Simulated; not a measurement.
# WO₂: zone-centre modes as displacements

A single layer of WO₂ with a hexagonal cell, 2.4 Å from its lowest to its highest nuclei. The arrows show how the atoms move in three of the vibrations at the zone centre; half a period later all arrows turn round. Modes computed with LDA by linear response (a plane-wave cutoff of 420 eV and 12 × 12 × 1 k-points).

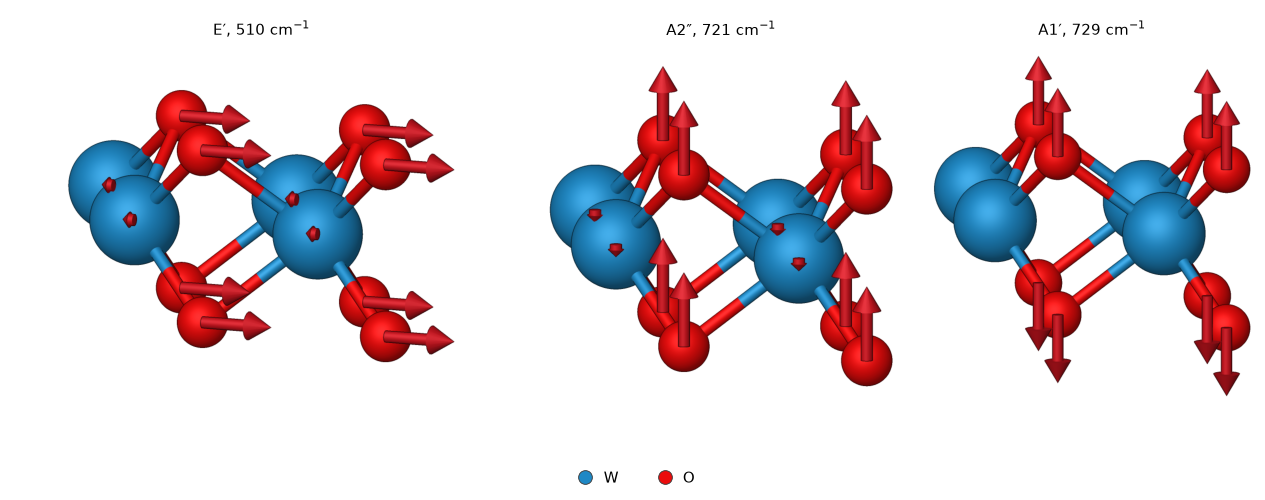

The E′ mode at 510 cm⁻¹ is twofold, so the motion can also point elsewhere; in it O has 85 % of the kinetic energy. The A2″ mode at 721 cm⁻¹: O has 85 % of the kinetic energy. The A1′ mode at 729 cm⁻¹: the W atom stays at rest and the O atoms move.

Cost of the run (DFPT phonons, LDA, WO2, 3 atoms, k-mesh 12×12×1, cutoff 420 eV): 23 s of wall time on 4 threads of Arm Neoverse V2, shared host.
